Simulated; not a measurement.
# Where in k electrons pass: Σ11(113) grain boundary in fcc Ag, shift (0.5, 0.5)

Electrons pass Σ11(113) grain boundary in fcc Ag, shift (0.5, 0.5) along the stacking direction (PBE). Each point is one wave vector in the plane, which is kept on the way through; one spin is counted, at the Fermi level. The mesh has 22 × 22 points.

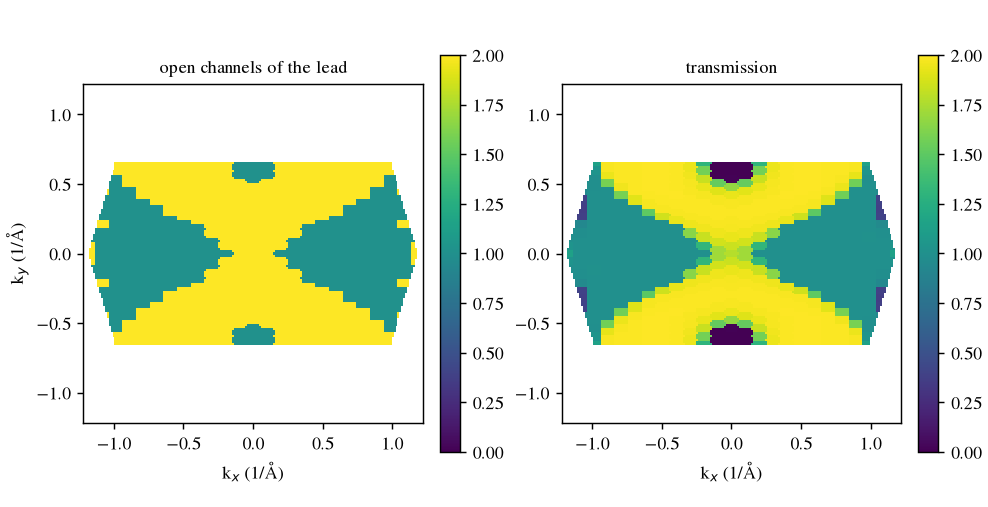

Averaged over the zone the lead offers 1.57 channels a cell and 1.5 pass, 93 %.

Values given without a source come from calculations.

The run (SCF and transmission, PBE, Ag, 33 atoms, k-mesh 9×9×1, cutoff 420 eV) took 25 min on 4 threads of Arm Neoverse V1, shared host.
